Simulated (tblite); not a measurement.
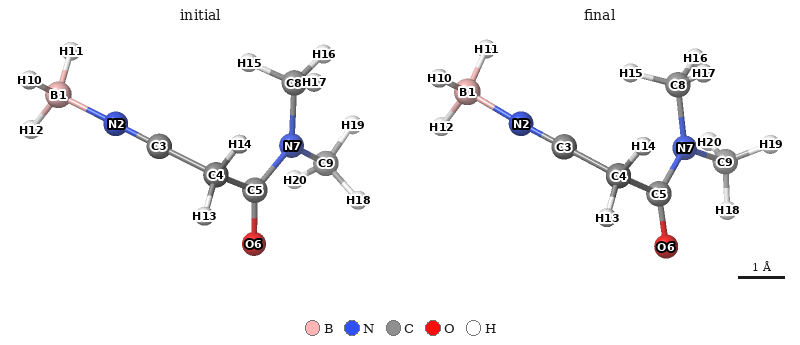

The structure of C$_{5}$H$_{11}$BN$_{2}$O before (left) and after (right) a relaxation, at one scale.

A ball-and-stick model, seen from a free direction.

Computed with GFN2-xTB geometry optimisation, gas phase in tblite 0.8.0. 

Q: What changed between the two?

A: The atom that moves furthest after the best rigid fit is H19 (0.94 Å). By element the largest moves are H 0.94 Å, C 0.40 Å, O 0.32 Å, B 0.21 Å, N 0.16 Å. Some distances before and after: C5–N7 1.438 → 1.345 Å, C5–O6 1.264 → 1.211 Å, C3–C4 1.479 → 1.431 Å, B1–N2 1.501 → 1.464 Å. Bond angles that change, for instance: C4–C5–N7 121.9° → 116.0°, O6–C5–N7 120.1° → 123.9°, N2–B1–H11 108.8° → 105.1°. Among other motions, groups turn about N7–C9 by about 60°. Over 124 geometry steps the energy falls by 14.2 kcal/mol. Cost: 0.76 s on 1 thread of INTEL(R) XEON(R) PLATINUM 8581C CPU @ 2.30GHz (shared host).

Hardware: one thread of Intel Xeon Platinum 8581C. The machine was shared with other jobs.
